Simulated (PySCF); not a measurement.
# CuI: NMR shieldings, spin-spin couplings, relativistic core levels

Wanted: NMR shieldings, spin-spin couplings, relativistic core levels for CuI (`[Cu][I]`).

Programs: PySCF 2.14.0, with routines of our own; each step states its level. All values are computed. Atoms count from 0.

### Step 1. The system as given

2 atoms, charge 0, multiplicity 1; geometry from: GFN2-xTB.

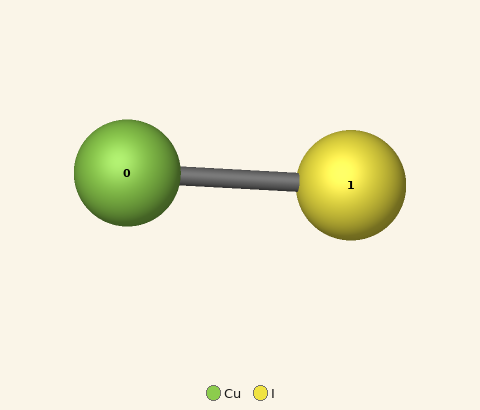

The starting geometry (copper green, iodine yellow); sticks join atoms by distance alone.

### Step 2. Geometry optimisation at PBE0-D3(BJ)/def2-SVP

What the job is given:

```
{"job": {"xc": "PBE0", "basis": "def2-SVP", "d3": "d3bj", "grid": 1, "maxiter": 30, "kind": "geom"}, "charge": 0, "multiplicity": 1}
Cu     1.203803    -0.002987    -0.002727
I     -1.201047     0.004255    -0.011421
```

On the command line:

```sh
OMP_NUM_THREADS=1 python heavy_run.py task.json out
```

One launch serves the whole session: the jobs run in the order shown.

Output:

```text
step   0  E = -1937.79122490  max force = 0.005143
step   1  E = -1937.79123093  max force = 0.000334
step   2  E = -1937.79125090  max force = 0.000243
step   3  E = -1937.79125108  max force = 0.000253
optimisation converged
```

Run time: 6.6 s. Hardware: 1 thread of Arm Neoverse V2, shared host; peak memory 0.28 GiB.

Step by step:

| step | energy from step 0 (eV) | largest force component (eV/Å) |
| --- | --- | --- |
| 0 | 0.0000 | 0.2645 |
| 1 | -0.0002 | 0.0172 |
| 2 | -0.0007 | 0.0125 |
| 3 | -0.0007 | 0.0130 |

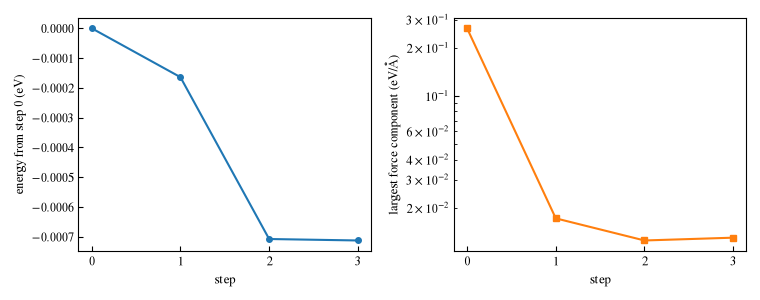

Energy and largest force along the relaxation.

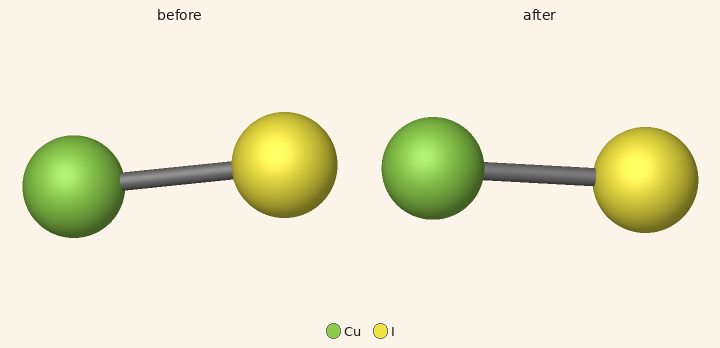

The geometry before (left) and after (right).

The bond:

| bond | before (Å) | after (Å) | change (Å) |
| --- | --- | --- | --- |
| Cu0–I1 | 2.405 | 2.379 | -0.026 |

The end geometry stands in the next job.

| at the end point | value |
| --- | --- |
| point group (found at 0.08 Å tolerance) | C∞v |
| rotational constants (GHz, main isotopes) | 2.123, 2.123 |
| dipole moment (D) | 5.15 |

### Step 3. NMR shieldings: PBE0/pcJ-1 Cu:dyall-v2z I:dyall-v2z, spin–orbit

What the job is given:

```
{"job": {"kind": "hnmr", "xc": "PBE0", "basis": {"default": "pcJ-1", "Cu": "dyall-v2z", "I": "dyall-v2z"}, "rel": "so"}, "charge": 0, "multiplicity": 1}
Cu     1.050901    -0.376436     0.406700
I     -1.048097     0.377701    -0.420852
```

Level: PBE0/pcJ-1 Cu:dyall-v2z I:dyall-v2z GIAO NMR shielding, X2C with spin-orbit coupling, screened-nuclear two-electron part, Gaussian nuclei, gas phase.

Output:

```text
spin-free SCF
coarse grid: 15472 points
cycle   1  E = -8769.1581044776  dE =  4.770e-01  |g| = 3.057e+00  |ddm| = 1.561e+00
cycle   2  E = -8765.7525539269  dE =  3.406e+00  |g| = 6.970e+00  |ddm| = 3.916e+00
cycle   3  E = -8769.8387051302  dE = -4.086e+00  |g| = 1.153e+00  |ddm| = 3.425e+00
cycle   4  E = -8769.8530716441  dE = -1.437e-02  |g| = 6.115e-01  |ddm| = 1.169e+00
cycle   5  E = -8769.9541786028  dE = -1.011e-01  |g| = 4.951e-02  |ddm| = 7.457e-01
cycle   6  E = -8769.9544324139  dE = -2.538e-04  |g| = 2.280e-02  |ddm| = 5.327e-02
cycle   7  E = -8769.9545667458  dE = -1.343e-04  |g| = 2.878e-03  |ddm| = 2.490e-02
cycle   8  E = -8769.9545766412  dE = -9.895e-06  |g| = 4.373e-03  |ddm| = 9.490e-03
cycle   9  E = -8769.9545794120  dE = -2.771e-06  |g| = 1.574e-03  |ddm| = 4.067e-03
final grid: 27088 points
cycle  10  E = -8769.9554145169  dE = -3.802e-06  |g| = 4.863e-03  |ddm| = 2.151e-03
cycle  11  E = -8769.9554104045  dE =  4.112e-06  |g| = 8.904e-03  |ddm| = 3.061e-03
cycle  12  E = -8769.9554151332  dE = -4.729e-06  |g| = 1.715e-03  |ddm| = 2.476e-03
cycle  13  E = -8769.9554153233  dE = -1.902e-07  |g| = 4.302e-04  |ddm| = 1.015e-03
cycle  14  E = -8769.9554153641  dE = -4.081e-08  |g| = 5.419e-05  |ddm| = 4.577e-04
cycle  15  E = -8769.9554153648  dE = -6.785e-10  |g| = 2.182e-05  |ddm| = 5.585e-05
converged SCF energy = -8769.9554153648
two-component SCF
cycle   1  E = -8769.0030008678  dE = -8.769e+03  |FDS-SDF| = 1.223e+02
cycle   2  E = -8771.2120282655  dE = -2.209e+00  |FDS-SDF| = 4.023e-01
cycle   3  E = -8771.2129058180  dE = -8.776e-04  |FDS-SDF| = 1.485e-02
cycle   4  E = -8771.2129572837  dE = -5.147e-05  |FDS-SDF| = 8.407e-03
cycle   5  E = -8771.2129657962  dE = -8.513e-06  |FDS-SDF| = 3.998e-03
cycle   6  E = -8771.2129690953  dE = -3.299e-06  |FDS-SDF| = 2.938e-03
cycle   7  E = -8771.2129712538  dE = -2.158e-06  |FDS-SDF| = 7.440e-04
cycle   8  E = -8771.2129717362  dE = -4.824e-07  |FDS-SDF| = 2.509e-04
cycle   9  E = -8771.2129718104  dE = -7.415e-08  |FDS-SDF| = 9.760e-05
cycle  10  E = -8771.2129718244  dE = -1.403e-08  |FDS-SDF| = 3.991e-05
converged, E = -8771.2129718244

Field gradients (au) and densities at the nuclei (bohr^-3)
atom        Vxx        Vyy        Vzz        centre      nuclear mean
  0 Cu    -0.2173    -0.2177     0.4350      20531.154      20517.946
  1 I     -3.2701    -3.2721     6.5422     246056.737     238250.810
without picture change
  1 I                            7.0789                    537966.826

Core orbital energies (eV)
atom   shell        mean    spread
  0 Cu 1s        -8894.658   0.000
  0 Cu 2s        -1080.621   0.000
  0 Cu 3s         -122.130   0.000
  0 Cu 2p1/2      -945.451   0.000
  0 Cu 2p3/2      -925.037   0.021
  0 Cu 3p1/2       -79.800   0.000
  0 Cu 3p3/2       -77.172   0.137
  1 I  1s       -33017.874   0.000
  1 I  2s        -5125.229   0.000
  1 I  3s        -1044.221   0.000
  1 I  4s         -186.662   0.000
  1 I  5s          -18.382   0.000
  1 I  2p1/2     -4805.053   0.000
  1 I  2p3/2     -4506.864   0.019
  1 I  3p1/2      -911.710   0.000
  1 I  3p3/2      -855.011   0.054
  1 I  4p1/2      -139.846   0.000
  1 I  4p3/2      -128.758   0.143
  1 I  3d3/2      -622.284   0.054
  1 I  3d5/2      -610.521   0.070
  1 I  4d3/2       -53.053   0.180
  1 I  4d5/2       -51.299   0.239

Shielding tensors (ppm)
atom      isotropic    diamagn.    paramagn.     s11        s22        s33       span
  0 Cu     2140.42     2324.38     -183.96    2000.07    2000.09    2421.11     421.04
  1 I      6491.32     5087.36     1403.96    6475.52    6475.53    6522.90      47.38
```

Run time: 90 s. Hardware: 1 thread of Arm Neoverse V2, shared host; peak memory 0.97 GiB.

In short:

| quantity | value |
| --- | --- |
| energy from spin-orbit coupling | -1.2576 Eh |

### Step 4. Spin-spin couplings: PBE0/pcJ-1 Cu:dyall-v2z I:dyall-v2z, spin–orbit

What the job is given:

```
{"job": {"kind": "hj", "xc": "PBE0", "basis": {"default": "pcJ-1", "Cu": "dyall-v2z", "I": "dyall-v2z"}, "rel": "so", "atoms": [1]}, "charge": 0, "multiplicity": 1}
Cu     1.050901    -0.376436     0.406700
I     -1.048097     0.377701    -0.420852
```

Level: PBE0/pcJ-1 Cu:dyall-v2z I:dyall-v2z indirect spin-spin coupling, X2C with spin-orbit coupling, screened-nuclear two-electron part, Gaussian nuclei, gas phase.

Output:

```text
spin-free SCF
coarse grid: 15472 points
cycle   1  E = -8769.1581044776  dE =  4.770e-01  |g| = 3.057e+00  |ddm| = 1.561e+00
cycle   2  E = -8765.7525539269  dE =  3.406e+00  |g| = 6.970e+00  |ddm| = 3.916e+00
cycle   3  E = -8769.8387051302  dE = -4.086e+00  |g| = 1.153e+00  |ddm| = 3.425e+00
cycle   4  E = -8769.8530716441  dE = -1.437e-02  |g| = 6.115e-01  |ddm| = 1.169e+00
cycle   5  E = -8769.9541786028  dE = -1.011e-01  |g| = 4.951e-02  |ddm| = 7.457e-01
cycle   6  E = -8769.9544324139  dE = -2.538e-04  |g| = 2.280e-02  |ddm| = 5.327e-02
cycle   7  E = -8769.9545667458  dE = -1.343e-04  |g| = 2.878e-03  |ddm| = 2.490e-02
cycle   8  E = -8769.9545766412  dE = -9.895e-06  |g| = 4.373e-03  |ddm| = 9.490e-03
cycle   9  E = -8769.9545794120  dE = -2.771e-06  |g| = 1.574e-03  |ddm| = 4.067e-03
final grid: 27088 points
cycle  10  E = -8769.9554145169  dE = -3.802e-06  |g| = 4.863e-03  |ddm| = 2.151e-03
cycle  11  E = -8769.9554104045  dE =  4.112e-06  |g| = 8.904e-03  |ddm| = 3.061e-03
cycle  12  E = -8769.9554151332  dE = -4.729e-06  |g| = 1.715e-03  |ddm| = 2.476e-03
cycle  13  E = -8769.9554153233  dE = -1.902e-07  |g| = 4.302e-04  |ddm| = 1.015e-03
cycle  14  E = -8769.9554153641  dE = -4.081e-08  |g| = 5.419e-05  |ddm| = 4.577e-04
cycle  15  E = -8769.9554153648  dE = -6.785e-10  |g| = 2.182e-05  |ddm| = 5.585e-05
converged SCF energy = -8769.9554153648
two-component SCF
cycle   1  E = -8769.0030008678  dE = -8.769e+03  |FDS-SDF| = 1.223e+02
cycle   2  E = -8771.2120282655  dE = -2.209e+00  |FDS-SDF| = 4.023e-01
cycle   3  E = -8771.2129058180  dE = -8.776e-04  |FDS-SDF| = 1.485e-02
cycle   4  E = -8771.2129572837  dE = -5.147e-05  |FDS-SDF| = 8.407e-03
cycle   5  E = -8771.2129657962  dE = -8.513e-06  |FDS-SDF| = 3.998e-03
cycle   6  E = -8771.2129690953  dE = -3.299e-06  |FDS-SDF| = 2.938e-03
cycle   7  E = -8771.2129712538  dE = -2.158e-06  |FDS-SDF| = 7.440e-04
cycle   8  E = -8771.2129717362  dE = -4.824e-07  |FDS-SDF| = 2.509e-04
cycle   9  E = -8771.2129718104  dE = -7.415e-08  |FDS-SDF| = 9.760e-05
cycle  10  E = -8771.2129718244  dE = -1.403e-08  |FDS-SDF| = 3.991e-05
converged, E = -8771.2129718244

Indirect spin-spin couplings
  i        j     bonds      J/Hz   K/1e19 T2/J   anisotropy/Hz
  1 127I    0  63Cu   1     -224.19     -349.07      2269.5
```

It took 70 s on 1 thread of Arm Neoverse V2, shared host; peak memory 0.71 GiB.

From this job:

| quantity | value |
| --- | --- |
| energy from spin-orbit coupling | -1.2576 Eh |

### Step 5. Relativistic core levels: PBE0/pcJ-1 Cu:dyall-v2z I:dyall-v2z, spin–orbit

What the job is given:

```
{"job": {"kind": "hxps", "xc": "PBE0", "basis": {"default": "pcJ-1", "Cu": "dyall-v2z", "I": "dyall-v2z"}, "rel": "so", "holes": [[1, "3d"], [1, "4d"]]}, "charge": 0, "multiplicity": 1}
Cu     1.050901    -0.376436     0.406700
I     -1.048097     0.377701    -0.420852
```

Method: PBE0/pcJ-1 Cu:dyall-v2z I:dyall-v2z core ionisation, delta-SCF with one localised hole, X2C with spin-orbit coupling, screened-nuclear two-electron part, Gaussian nuclei, gas phase.

Output:

```text
spin-free SCF
coarse grid: 15472 points
cycle   1  E = -8769.1581044776  dE =  4.770e-01  |g| = 3.057e+00  |ddm| = 1.561e+00
cycle   2  E = -8765.7525539269  dE =  3.406e+00  |g| = 6.970e+00  |ddm| = 3.916e+00
cycle   3  E = -8769.8387051302  dE = -4.086e+00  |g| = 1.153e+00  |ddm| = 3.425e+00
cycle   4  E = -8769.8530716441  dE = -1.437e-02  |g| = 6.115e-01  |ddm| = 1.169e+00
cycle   5  E = -8769.9541786028  dE = -1.011e-01  |g| = 4.951e-02  |ddm| = 7.457e-01
cycle   6  E = -8769.9544324139  dE = -2.538e-04  |g| = 2.280e-02  |ddm| = 5.327e-02
cycle   7  E = -8769.9545667458  dE = -1.343e-04  |g| = 2.878e-03  |ddm| = 2.490e-02
cycle   8  E = -8769.9545766412  dE = -9.895e-06  |g| = 4.373e-03  |ddm| = 9.490e-03
cycle   9  E = -8769.9545794120  dE = -2.771e-06  |g| = 1.574e-03  |ddm| = 4.067e-03
final grid: 27088 points
cycle  10  E = -8769.9554145169  dE = -3.802e-06  |g| = 4.863e-03  |ddm| = 2.151e-03
cycle  11  E = -8769.9554104045  dE =  4.112e-06  |g| = 8.904e-03  |ddm| = 3.061e-03
cycle  12  E = -8769.9554151332  dE = -4.729e-06  |g| = 1.715e-03  |ddm| = 2.476e-03
cycle  13  E = -8769.9554153233  dE = -1.902e-07  |g| = 4.302e-04  |ddm| = 1.015e-03
cycle  14  E = -8769.9554153641  dE = -4.081e-08  |g| = 5.419e-05  |ddm| = 4.577e-04
cycle  15  E = -8769.9554153648  dE = -6.785e-10  |g| = 2.182e-05  |ddm| = 5.585e-05
converged SCF energy = -8769.9554153648
two-component SCF
cycle   1  E = -8769.0030008678  dE = -8.769e+03  |FDS-SDF| = 1.223e+02
cycle   2  E = -8771.2120282655  dE = -2.209e+00  |FDS-SDF| = 4.023e-01
cycle   3  E = -8771.2129058180  dE = -8.776e-04  |FDS-SDF| = 1.485e-02
cycle   4  E = -8771.2129572837  dE = -5.147e-05  |FDS-SDF| = 8.407e-03
cycle   5  E = -8771.2129657962  dE = -8.513e-06  |FDS-SDF| = 3.998e-03
cycle   6  E = -8771.2129690953  dE = -3.299e-06  |FDS-SDF| = 2.938e-03
cycle   7  E = -8771.2129712538  dE = -2.158e-06  |FDS-SDF| = 7.440e-04
cycle   8  E = -8771.2129717362  dE = -4.824e-07  |FDS-SDF| = 2.509e-04
cycle   9  E = -8771.2129718104  dE = -7.415e-08  |FDS-SDF| = 9.760e-05
cycle  10  E = -8771.2129718244  dE = -1.403e-08  |FDS-SDF| = 3.991e-05
converged, E = -8771.2129718244

Field gradients (au) and densities at the nuclei (bohr^-3)
atom        Vxx        Vyy        Vzz        centre      nuclear mean
  0 Cu    -0.2173    -0.2177     0.4350      20531.154      20517.946
  1 I     -3.2701    -3.2721     6.5422     246056.737     238250.810
without picture change
  1 I                            7.0789                    537966.826

Core orbital energies (eV)
atom   shell        mean    spread
  0 Cu 1s        -8894.658   0.000
  0 Cu 2s        -1080.621   0.000
  0 Cu 3s         -122.130   0.000
  0 Cu 2p1/2      -945.451   0.000
  0 Cu 2p3/2      -925.037   0.021
  0 Cu 3p1/2       -79.800   0.000
  0 Cu 3p3/2       -77.172   0.137
  1 I  1s       -33017.874   0.000
  1 I  2s        -5125.229   0.000
  1 I  3s        -1044.221   0.000
  1 I  4s         -186.662   0.000
  1 I  5s          -18.382   0.000
  1 I  2p1/2     -4805.053   0.000
  1 I  2p3/2     -4506.864   0.019
  1 I  3p1/2      -911.710   0.000
  1 I  3p3/2      -855.011   0.054
  1 I  4p1/2      -139.846   0.000
  1 I  4p3/2      -128.758   0.143
  1 I  3d3/2      -622.284   0.054
  1 I  3d5/2      -610.521   0.070
  1 I  4d3/2       -53.053   0.180
  1 I  4d5/2       -51.299   0.239

hole in 3d5/2 of atom 1
cycle   1  E = -8747.6192638450  dE = -8.748e+03  |FDS-SDF| = 4.795e+00
cycle   2  E = -8747.8966531881  dE = -2.774e-01  |FDS-SDF| = 3.485e+00
cycle   3  E = -8748.3228249133  dE = -4.262e-01  |FDS-SDF| = 2.348e-01
cycle   4  E = -8748.3169595909  dE =  5.865e-03  |FDS-SDF| = 3.941e-01
cycle   5  E = -8748.3269222898  dE = -9.963e-03  |FDS-SDF| = 1.972e-02
cycle   6  E = -8748.3269644015  dE = -4.211e-05  |FDS-SDF| = 4.004e-03
cycle   7  E = -8748.3269686361  dE = -4.235e-06  |FDS-SDF| = 1.144e-03
cycle   8  E = -8748.3269693254  dE = -6.893e-07  |FDS-SDF| = 4.420e-04
cycle   9  E = -8748.3269694481  dE = -1.227e-07  |FDS-SDF| = 8.114e-05
cycle  10  E = -8748.3269694535  dE = -5.404e-09  |FDS-SDF| = 2.275e-05
converged, E = -8748.3269694535
hole in 4d5/2 of atom 1
cycle   1  E = -8768.9662324426  dE = -8.769e+03  |FDS-SDF| = 1.269e+00
cycle   2  E = -8769.0677134959  dE = -1.015e-01  |FDS-SDF| = 1.263e+00
cycle   3  E = -8769.1798200629  dE = -1.121e-01  |FDS-SDF| = 1.747e-01
cycle   4  E = -8769.1812756091  dE = -1.456e-03  |FDS-SDF| = 1.674e-01
cycle   5  E = -8769.1830563242  dE = -1.781e-03  |FDS-SDF| = 2.081e-02
cycle   6  E = -8769.1831010075  dE = -4.468e-05  |FDS-SDF| = 2.179e-03
cycle   7  E = -8769.1831036609  dE = -2.653e-06  |FDS-SDF| = 1.448e-03
cycle   8  E = -8769.1831042185  dE = -5.576e-07  |FDS-SDF| = 4.968e-04
cycle   9  E = -8769.1831043118  dE = -9.327e-08  |FDS-SDF| = 1.102e-04
converged, E = -8769.1831043118

Core binding energies (eV)
atom   line    delta-SCF   -orbital   splitting
  1 I  3d5/2     622.748     610.52    11.763
  1 I  4d5/2      55.202      51.30     1.755
```

It took 69 s on 1 thread of Arm Neoverse V2, shared host; peak memory 0.84 GiB.

Key values:

| quantity | value |
| --- | --- |
| energy from spin-orbit coupling | -1.2576 Eh |

### Step 6. NMR shieldings: PBE0/pcJ-1 Cu:dyall-v2z I:dyall-v2z, non-relativistic

What the job is given:

```
{"job": {"kind": "hnmr", "xc": "PBE0", "basis": {"default": "pcJ-1", "Cu": "dyall-v2z", "I": "dyall-v2z"}, "rel": "nr"}, "charge": 0, "multiplicity": 1}
Cu     1.050901    -0.376436     0.406700
I     -1.048097     0.377701    -0.420852
```

With the program's defaults for keys left out, this is: PBE0/pcJ-1 Cu:dyall-v2z I:dyall-v2z GIAO NMR shielding, non-relativistic, Gaussian nuclei, gas phase.

Output:

```text
non-relativistic SCF
coarse grid: 15472 points
cycle   1  E = -8559.4003974616  dE = -2.517e+02  |g| = 9.222e+00  |ddm| = 2.799e+00
cycle   2  E = -8556.3046386296  dE =  3.096e+00  |g| = 7.544e+00  |ddm| = 3.912e+00
cycle   3  E = -8527.0450908175  dE =  2.926e+01  |g| = 1.076e+01  |ddm| = 1.055e+01
cycle   4  E = -8558.7594419432  dE = -3.171e+01  |g| = 4.315e+00  |ddm| = 1.020e+01
cycle   5  E = -8559.7902335697  dE = -1.031e+00  |g| = 2.463e+00  |ddm| = 1.229e+00
cycle   6  E = -8560.4195036325  dE = -6.293e-01  |g| = 6.118e-01  |ddm| = 1.996e+00
cycle   7  E = -8560.4831682159  dE = -6.366e-02  |g| = 3.233e-01  |ddm| = 8.489e-01
cycle   8  E = -8560.4913895209  dE = -8.221e-03  |g| = 6.103e-02  |ddm| = 2.485e-01
cycle   9  E = -8560.4920777085  dE = -6.882e-04  |g| = 1.863e-02  |ddm| = 9.389e-02
cycle  10  E = -8560.4921991136  dE = -1.214e-04  |g| = 4.097e-03  |ddm| = 3.396e-02
cycle  11  E = -8560.4922055239  dE = -6.410e-06  |g| = 5.489e-04  |ddm| = 6.414e-03
final grid: 27088 points
cycle  12  E = -8560.4924273964  dE = -4.650e-07  |g| = 1.143e-03  |ddm| = 1.820e-03
cycle  13  E = -8560.4924271003  dE =  2.961e-07  |g| = 2.532e-03  |ddm| = 9.057e-04
cycle  14  E = -8560.4924274983  dE = -3.980e-07  |g| = 2.426e-04  |ddm| = 6.224e-04
cycle  15  E = -8560.4924275055  dE = -7.254e-09  |g| = 8.906e-05  |ddm| = 2.785e-04
converged SCF energy = -8560.4924275055
check of the scalar solution
cycle   1  E = -8560.4924275056  dE = -8.560e+03  |FDS-SDF| = 8.906e-05
cycle   2  E = -8560.4924275060  dE = -4.566e-10  |FDS-SDF| = 1.210e-04
cycle   3  E = -8560.4924275079  dE = -1.926e-09  |FDS-SDF| = 4.836e-05
converged, E = -8560.4924275079

Field gradients (au) and densities at the nuclei (bohr^-3)
atom        Vxx        Vyy        Vzz        centre      nuclear mean
  0 Cu    -0.1475    -0.1479     0.2954      16444.479      16437.242
  1 I     -2.5293    -2.5312     5.0606     104143.003     103766.749

Core orbital energies (eV)
atom   shell        mean    spread
  0 Cu 1s        -8797.360   0.000
  0 Cu 2s        -1058.661   0.000
  0 Cu 3s         -118.468   0.000
  0 Cu 2p         -927.119   0.027
  0 Cu 3p          -77.109   0.183
  1 I  1s       -31740.746   0.000
  1 I  2s        -4805.232   0.000
  1 I  3s         -976.682   0.000
  1 I  4s         -173.039   0.000
  1 I  5s          -17.047   0.000
  1 I  2p        -4512.990   0.025
  1 I  3p         -853.347   0.072
  1 I  4p         -129.297   0.195
  1 I  3d         -624.826   0.067
  1 I  4d          -54.400   0.240

Shielding tensors (ppm)
atom      isotropic    diamagn.    paramagn.     s11        s22        s33       span
  0 Cu     1862.51     2405.52     -543.02    1586.06    1586.10    2415.37     829.31
  1 I      5230.72     5504.75     -274.03    5090.88    5090.89    5510.38     419.49
```

Run time: 21 s. Hardware: 1 thread of Arm Neoverse V2, shared host; peak memory 0.9 GiB.

### Step 7. Spin-spin couplings: PBE0/pcJ-1 Cu:dyall-v2z I:dyall-v2z, non-relativistic

What the job is given:

```
{"job": {"kind": "hj", "xc": "PBE0", "basis": {"default": "pcJ-1", "Cu": "dyall-v2z", "I": "dyall-v2z"}, "rel": "nr", "atoms": [1]}, "charge": 0, "multiplicity": 1}
Cu     1.050901    -0.376436     0.406700
I     -1.048097     0.377701    -0.420852
```

With the program's defaults for keys left out, this is: PBE0/pcJ-1 Cu:dyall-v2z I:dyall-v2z indirect spin-spin coupling, non-relativistic, Gaussian nuclei, gas phase.

Output:

```text
non-relativistic SCF
coarse grid: 15472 points
cycle   1  E = -8559.4003974616  dE = -2.517e+02  |g| = 9.222e+00  |ddm| = 2.799e+00
cycle   2  E = -8556.3046386296  dE =  3.096e+00  |g| = 7.544e+00  |ddm| = 3.912e+00
cycle   3  E = -8527.0450908175  dE =  2.926e+01  |g| = 1.076e+01  |ddm| = 1.055e+01
cycle   4  E = -8558.7594419432  dE = -3.171e+01  |g| = 4.315e+00  |ddm| = 1.020e+01
cycle   5  E = -8559.7902335697  dE = -1.031e+00  |g| = 2.463e+00  |ddm| = 1.229e+00
cycle   6  E = -8560.4195036325  dE = -6.293e-01  |g| = 6.118e-01  |ddm| = 1.996e+00
cycle   7  E = -8560.4831682159  dE = -6.366e-02  |g| = 3.233e-01  |ddm| = 8.489e-01
cycle   8  E = -8560.4913895209  dE = -8.221e-03  |g| = 6.103e-02  |ddm| = 2.485e-01
cycle   9  E = -8560.4920777085  dE = -6.882e-04  |g| = 1.863e-02  |ddm| = 9.389e-02
cycle  10  E = -8560.4921991136  dE = -1.214e-04  |g| = 4.097e-03  |ddm| = 3.396e-02
cycle  11  E = -8560.4922055239  dE = -6.410e-06  |g| = 5.489e-04  |ddm| = 6.414e-03
final grid: 27088 points
cycle  12  E = -8560.4924273964  dE = -4.650e-07  |g| = 1.143e-03  |ddm| = 1.820e-03
cycle  13  E = -8560.4924271003  dE =  2.961e-07  |g| = 2.532e-03  |ddm| = 9.057e-04
cycle  14  E = -8560.4924274983  dE = -3.980e-07  |g| = 2.426e-04  |ddm| = 6.224e-04
cycle  15  E = -8560.4924275055  dE = -7.254e-09  |g| = 8.906e-05  |ddm| = 2.785e-04
converged SCF energy = -8560.4924275055
two-component SCF
cycle   1  E = -8560.4924275055  dE = -8.560e+03  |FDS-SDF| = 8.906e-05
cycle   2  E = -8560.4924275060  dE = -4.857e-10  |FDS-SDF| = 1.210e-04
cycle   3  E = -8560.4924275079  dE = -1.952e-09  |FDS-SDF| = 4.836e-05
converged, E = -8560.4924275079

Indirect spin-spin couplings
  i        j     bonds      J/Hz   K/1e19 T2/J   anisotropy/Hz
  1 127I    0  63Cu   1     -161.00     -250.69      3228.7
```

Run time: 48 s. Hardware: 1 thread of Arm Neoverse V2, shared host; peak memory 0.67 GiB.

[end of part 1 of 2]
